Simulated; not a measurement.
# What a change does: single-point calculation on C3H9Ga

System: C3H9Ga.
Method of run A: RKS PBE-D4/def2-TZVP.

The geometry comes from this level: r2SCAN-D4/def2-SVP. Text and figures count atoms from 1; the logs count them from 0 in places.

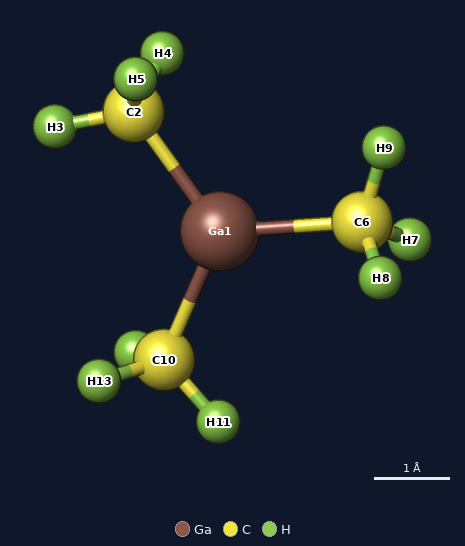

**Figure 1.** The structure as given in the input (ball-and-stick view, seen at a tilt; atoms are numbered from 1 in the order of the input). Sticks mark near contacts.

## Input file, run A
```yaml
crystal:
  periodic: [false, false, false]
  atoms:
    - {symbol: Ga, position_ang: [-0.000272, 0.000534, -0.008898]}
    - {symbol: C, position_ang: [1.971665, -0.023314, -0.015360]}
    - {symbol: H, position_ang: [2.399266, -1.036394, -0.062429]}
    - {symbol: H, position_ang: [2.356395, 0.469663, 0.894391]}
    - {symbol: H, position_ang: [2.360203, 0.558221, -0.868837]}
    - {symbol: C, position_ang: [-0.966984, 1.719523, -0.005724]}
    - {symbol: H, position_ang: [-1.567584, 1.810931, 0.916085]}
    - {symbol: H, position_ang: [-1.682278, 1.760844, -0.844889]}
    - {symbol: H, position_ang: [-0.304591, 2.596053, -0.070584]}
    - {symbol: C, position_ang: [-1.004913, -1.696286, 0.011087]}
    - {symbol: H, position_ang: [-2.096642, -1.560588, -0.019500]}
    - {symbol: H, position_ang: [-0.755119, -2.271961, 0.919286]}
    - {symbol: H, position_ang: [-0.709156, -2.327218, -0.844629]}
basis:
  gaussian: {orbitals: def2-TZVP, initial_orbitals: start.molden}
hamiltonian: {xc: pbe, dispersion: d4}
scf: {omitted_lower_state_checks: [starts]}
output: {orbitals: {seedname: orbitals}}
```

Launched with:
```bash
dft run in.yaml --threads 4 --pin off --events-out ev --progress --plain --max-ram 3916MiB
```

Hardware: 4 threads of Arm Neoverse V2, 23 GiB of memory available, shared host.

## Output (run A)
```
Functional definition: PBE
  parameter kappa = 0.804
  parameter beta = 0.06672455060314922
  exchange = pbe_x(kappa = kappa, mu = beta*pi^2/3)
  correlation = pbe_c(beta = beta)
these checks for a lower state are left out or cut short: starts
1304 factors; their error is unknown
mean field evaluation 1: about -55624.5167 eV, gradient 1.0e1 eV
mean field evaluation 2: about -55624.6310 eV, gradient 1.2e-1 eV
mean field evaluation 4: about -55624.5937 eV, gradient 2.7e-4 eV
mean field -55624.59367695 eV, -2044.1661139240 hartree, gradient 9.8e-6 eV, S^2 0.000000; 0 other end points of the search recorded, 0 dependent functions left out
reference -55624.59372414 eV, -2044.1661156583 hartree; 29, 29 occupied and 166, 166 virtual orbitals, 1304 factors
Total energy: -55624.81693071 eV, -2044.1743183484 hartree
Checks for a lower state left out: starts
```

The input of run B differs as follows (lines with − go, lines with + come):
```diff
+magnetization: {spin_polarized: true, initial_magnetization: 2}
```

What does this change do to the results?

With the same method and basis, run B lies 111.2 kcal/mol higher. The HOMO goes from −6.22 to −1.73 eV. The LUMO goes from −1.32 to −6.58 eV. Where the LUMO lies below the HOMO, the two belong to different spins, or the levels aren't filled from the bottom.

## Output (run B)
```
Functional definition: PBE
  parameter kappa = 0.804
  parameter beta = 0.06672455060314922
  exchange = pbe_x(kappa = kappa, mu = beta*pi^2/3)
  correlation = pbe_c(beta = beta)
these checks for a lower state are left out or cut short: starts
1304 factors; their error is unknown
mean field evaluation 1: about -55619.6875 eV, gradient 7.3e0 eV
mean field evaluation 2: about -55619.8114 eV, gradient 1.7e-1 eV
mean field evaluation 4: about -55619.7717 eV, gradient 4.4e-3 eV
mean field evaluation 8: about -55619.7717 eV, gradient 4.3e-5 eV
mean field -55619.77173482 eV, -2043.9889108195 hartree, gradient 9.6e-6 eV, S^2 2.002635; 0 other end points of the search recorded, 0 dependent functions left out
reference -55619.77178523 eV, -2043.9889126717 hartree; 30, 28 occupied and 165, 167 virtual orbitals, 1304 factors
Total energy: -55619.99499179 eV, -2043.9971153618 hartree
Checks for a lower state left out: starts
```

## The two runs side by side

| quantity | run A | run B |
| --- | --- | --- |
| outcome | converged | converged |
| total energy (hartree) | −2044.174318 | −2043.997115 |
| HOMO (eV) | −6.22 | −1.73 |
| LUMO (eV) | −1.32 | −6.58 |
| basis functions | 195 | 195 |
| ⟨S²⟩ | – | 2.003 |
| wall time (shared host) | 1.6 s | 3.7 s |
